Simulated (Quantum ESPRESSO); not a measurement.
# Bands of WTe₂ along high-symmetry lines

A single layer of WTe₂ with a hexagonal cell, 3.6 Å from its lowest to its highest nuclei; a = 3.563 Å in the plane. The bands below were calculated in Quantum ESPRESSO with the PBE functional (a plane-wave cutoff of 1197 eV). Dots are the computed points. Zero is the top of the valence band.

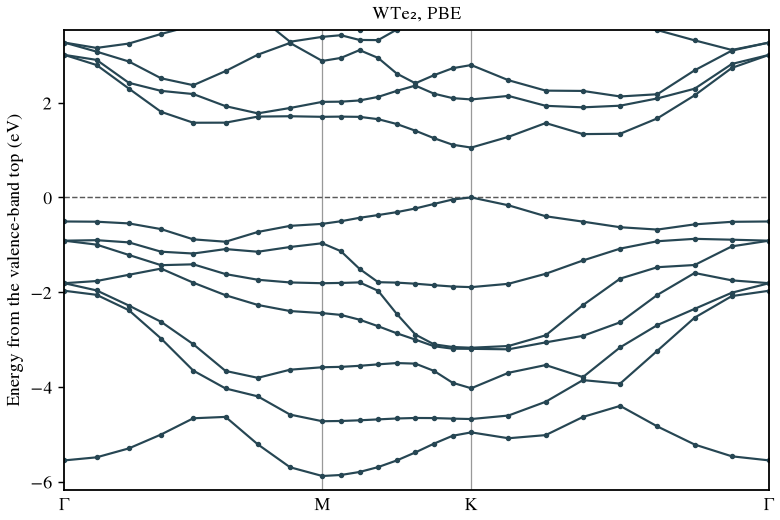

**Where on the path is the highest filled state?** At K.

**Where does the lowest empty state lie?** At K.

**Is the gap on this path direct, and how large is it?** Direct, 1.05 eV.

PBE as a rule gives too small a gap, so the measured one is probably larger. Spin–orbit coupling is left out.

Measured cost of this study's runs, whether or not they are used above (Quantum ESPRESSO's pw.x, PBE, Te2W, 3 atoms, cutoff 88 Ry), all on 4 MPI ranks of Arm Neoverse V1, shared host:

| run | k-mesh | wall time |
| --- | --- | --- |
| SCF | 12×12×1 | 98 s |
| bands at fixed density | – | 27 s |

Each time is that of one step. Some steps read the files of earlier runs, which need not all be listed here.

[This study's Quantum ESPRESSO runs used version 7.5.]
